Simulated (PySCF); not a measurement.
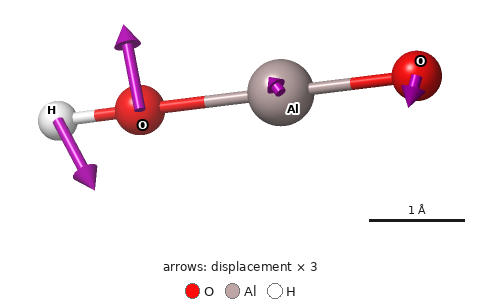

A relaxation of AlHO$_{2}$. The starting structure is drawn; purple arrows show the displacements, 3 times their true length. The two geometries are superimposed by the best rigid fit.

A ball-and-stick model, seen at a tilt.

All numbers below come from RKS PBE0-D4/def2-TZVP, density fitting (PySCF 2.14.0). 

Q: What happened in the run?

A: Over 20 geometry steps the energy falls by 1.54 kcal/mol. The largest move after the best rigid fit is that of an O atom, 0.33 Å. By element the largest moves are O 0.33 Å, H 0.31 Å, Al 0.08 Å. Near-neighbour distances that change, for instance: Al–O 1.628 → 1.666 Å, Al–O 1.572 → 1.595 Å, H–O 0.949 → 0.954 Å. Among the angles between lasting bonds that change: Al–O–H 179.6° → 132.1°, O–Al–O 180.0° → 177.4°.

Run time: the PBE0-D4/def2-TZVP relaxation behind this (4 atoms in its input) took 90 s of wall time on 2 threads of AMD EPYC 9B45. The host was shared with other jobs, which can slow a run.
